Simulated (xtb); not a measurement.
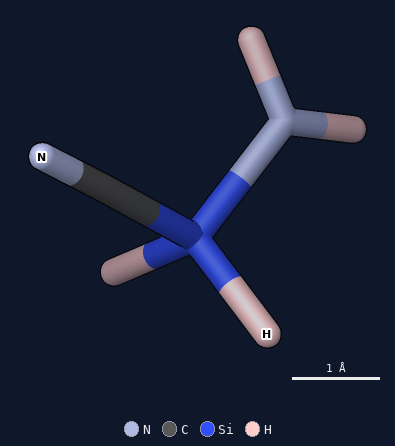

Fig. 1: The structure as given in the input (stick view, seen at a tilt). Bond lengths as drawn: C–N 1.15 Å, C–Si 1.87 Å, H–N 1.01 Å, H–Si 1.46 to 1.47 Å and N–Si 1.72 Å.

# Energy and gradient calculation, with input and output: CH4N2Si (charge −1)

The run: energy and gradient calculation of CH4N2Si, charge −1, multiplicity 2. Method and program: GFN0-xTB (xtb 6.7.1).

The geometry is that of the parent species in another charge or spin state. The geometry comes from this level: GFN2-xTB.

Input (mol.xyz):
```
8

N      1.673880    -0.894910     2.038860
C      1.098810    -0.333010     1.223480
Si     0.185790     0.604160    -0.110620
N     -1.059980    -0.481240    -0.575490
H      1.198110     0.950600    -1.119790
H     -0.450780     1.781530     0.472920
H     -1.794110    -0.173190    -1.191120
H     -0.851720    -1.453950    -0.738240
```

Launch command:
```bash
xtb mol.xyz --chrg -1 -u 1 --gfn 0 --grad --json > run.log 2> xtb.err
```

Output:
```
* xtb version 6.7.1
   ID    Z sym.   atoms
    1    7 N      1, 4
    2    6 C      2
    3   14 Si     3
    4    1 H      5-8

           -------------------------------------------------
          |                Calculation Setup                |
           -------------------------------------------------

          program call               : xtb mol.xyz --chrg -1 -u 1 --gfn 0 --grad --json
          coordinate file            : mol.xyz
          omp threads                :                     1

           -------------------------------------------------
          |                 G F N 0 - x T B                 |
           -------------------------------------------------

      * Hamiltonian:
        H0-scaling (s, p, d)           2.000000    2.486800    2.270000
        zeta-weighting                 1.000000
      * Dispersion:
        s8                             2.850000
        a1                             0.800000
        a2                             4.600000
        s9                             0.000000
      * Repulsion:
        kExp                           1.500000
        rExp                           1.000000
      * Coulomb:
        alpha                          0.000000
        third order                    atomic
        anisotropic                    false
      * Polar bond correction:
        rad-shift                      0.053700
        strength                      -0.012900
        en-exp                         3.484700
        en-scale                       0.509700

          ...................................................
          :                      SETUP                      :
          :.................................................:
          :  # basis functions                  30          :
          :  # atomic orbitals                  29          :
          :  # shells                           17          :
          :  # electrons                        23          :
          :  electronic temp.          300.0000000     K    :
          :  accuracy                    1.0000000          :
          :  -> integral cutoff          0.2500000E+02      :
          :  -> integral neglect         0.1000000E-07      :
          ...................................................
  Checking positiv definite overlap ...  done.

         #    Occupation            Energy/Eh            Energy/eV
      -------------------------------------------------------------
         1        2.0000           -0.7077234             -19.2581
       ...           ...                  ...                  ...
         6        2.0000           -0.5049900             -13.7415
         7        2.0000           -0.5013231             -13.6417
         8        2.0000           -0.4973706             -13.5341
         9        2.0000           -0.4757566             -12.9460
        10        2.0000           -0.4539467             -12.3525
        11        2.0000           -0.4495978             -12.2342
        12        0.9707           -0.2814314              -7.6581 (HOMO)
        13        0.0293           -0.2747808              -7.4772 (LUMO)
        14                         -0.2273439              -6.1863
        15                         -0.1906533              -5.1879
        16                         -0.1758564              -4.7853
        17                         -0.1688785              -4.5954
       ...                                ...                  ...
        29                          0.9076434              24.6982
      -------------------------------------------------------------
                  HL-Gap            0.0066506 Eh            0.1810 eV
             Fermi-level            0.0000000 Eh            0.0000 eV

 EHT (total)                   0 d,  0 h,  0 min,  0.001 sec
 EHT setup                      ...        0 min,  0.000 sec (  2.723%)
 Coordination number            ...        0 min,  0.000 sec (  1.292%)
 EEQ model density              ...        0 min,  0.000 sec (  1.599%)
 D4 Dispersion                  ...        0 min,  0.000 sec (  6.057%)
 Integral evaluation            ...        0 min,  0.000 sec ( 23.890%)
 Cholesky factorization         ...        0 min,  0.000 sec (  2.076%)
 Zeroth order Hamiltonian       ...        0 min,  0.000 sec ( 16.566%)
 Gradient calculation           ...        0 min,  0.001 sec ( 39.197%)

         :::::::::::::::::::::::::::::::::::::::::::::::::::::
         ::                     SUMMARY                     ::
         :::::::::::::::::::::::::::::::::::::::::::::::::::::
         :: total energy             -13.425677869969 Eh    ::
         :: gradient norm              0.249194217940 Eh/a0 ::
         :: HOMO-LUMO gap              0.180970705554 eV    ::
         ::.................................................::
         :: H0 energy                -12.248762753053 Eh    ::
         :: repulsion energy           0.190902079640 Eh    ::
         :: electrostat energy        -1.355129740157 Eh    ::
         :: -> Gsolv                   0.000000000000 Eh    ::
         ::    -> Gsasa                0.000000000000 Eh    ::
         ::    -> Gshift               0.000000000000 Eh    ::
         :: dispersion energy         -0.002106615013 Eh    ::
         :: short-range corr.         -0.010580841386 Eh    ::
         :: add. restraining           0.000000000000 Eh    ::
         :: total charge              -1.000000000000 e     ::
         :::::::::::::::::::::::::::::::::::::::::::::::::::::

           -------------------------------------------------
          |                Property Printout                |
           -------------------------------------------------

    * Orbital Energies and Occupations

         #    Occupation            Energy/Eh            Energy/eV
      -------------------------------------------------------------
         1        2.0000           -0.7077234             -19.2581
         2        2.0000           -0.6804181             -18.5151
         3        2.0000           -0.6052890             -16.4708
         4        2.0000           -0.5649350             -15.3727
         5        2.0000           -0.5422871             -14.7564
         6        2.0000           -0.5049900             -13.7415
         7        2.0000           -0.5013231             -13.6417
         8        2.0000           -0.4973706             -13.5341
         9        2.0000           -0.4757566             -12.9460
        10        2.0000           -0.4539467             -12.3525
        11        2.0000           -0.4495978             -12.2342
        12        0.9707           -0.2814314              -7.6581 (HOMO)
        13        0.0293           -0.2747808              -7.4772 (LUMO)
        14                         -0.2273439              -6.1863
        15                         -0.1906533              -5.1879
        16                         -0.1758564              -4.7853
        17                         -0.1688785              -4.5954
        18                         -0.1077125              -2.9310
        19                         -0.0913326              -2.4853
        20                         -0.0833886              -2.2691
        21                          0.0151248               0.4116
        22                          0.0758283               2.0634
        23                          0.2116708               5.7599
       ...                                ...                  ...
        29                          0.9076434              24.6982
      -------------------------------------------------------------
                  HL-Gap            0.0066506 Eh            0.1810 eV
             Fermi-level            0.0000000 Eh            0.0000 eV

     #   Z          covCN         q      C6AA      α(0)
     1   7          0.911    -0.870    46.550     9.876
     2   6          1.789     0.184    27.287     8.433
     3  14          3.536     0.671   133.451    21.497
     4   7          2.541    -1.410    77.782    13.202
     5   1          0.916    -0.181     9.483     4.817
     6   1          0.919    -0.157     8.037     4.434
     7   1          0.861     0.366     0.546     1.157
     8   1          0.861     0.397     0.485     1.091

 Mol. C6AA /au·bohr⁶  :       1563.769157
 Mol. C8AA /au·bohr⁸  :      49898.278323
 Mol. α(0) /au        :         64.505989

Wiberg/Mayer (AO) data.
largest (>0.10) Wiberg bond orders for each atom

 ---------------------------------------------------------------------------
     #   Z sym  total        # sym  WBO       # sym  WBO       # sym  WBO
 ---------------------------------------------------------------------------
     1   7      2.579 --     2      2.384     3      0.178
     2   6      3.547 --     1      2.384     3      1.117
     3  14      4.180 --     2      1.117     4      1.079     5      0.886
                             6      0.882     1      0.178
     4   7      3.026 --     3      1.079     7      0.954     8      0.953
     5   1      0.916 --     3      0.886
     6   1      0.914 --     3      0.882
     7   1      0.972 --     4      0.954
     8   1      0.982 --     4      0.953
 ---------------------------------------------------------------------------

Topologies differ in total number of bonds
Writing topology from bond orders to xtbtopo.mol

 dipole moment from electron density (au)
     X       Y       Z
  -3.0136   1.1569  -3.9629  total (Debye):   12.992

           -------------------------------------------------
          | TOTAL ENERGY              -13.425677869969 Eh   |
          | GRADIENT NORM               0.249194217940 Eh/α |
          | HOMO-LUMO GAP               0.180970705554 eV   |
           -------------------------------------------------

------------------------------------------------------------------------
------------------------------------------------------------------------
 total:
 *  cpu-time:     0 d,  0 h,  0 min,  0.009 sec
 * ratio c/w:     1.000 speedup
 SCF:
 *  cpu-time:     0 d,  0 h,  0 min,  0.001 sec
 * ratio c/w:     0.999 speedup
```

Standard error:
```
normal termination of xtb
```

Results in brief:

```json
{"quantity": "outcome", "value": "converged"}
{"quantity": "electrons treated", "value": "23"}
{"quantity": "total energy", "value": "−13.425678 hartree"}
{"quantity": "dispersion energy", "value": "−0.002107 hartree"}
{"quantity": "basis functions", "value": "30"}
{"quantity": "largest force", "value": "9.419 eV/Å"}
{"quantity": "hardware", "value": "1 thread of Arm Neoverse V1, 24 GiB of memory available, shared host"}
{"quantity": "peak memory", "value": "0.073 GiB"}
```
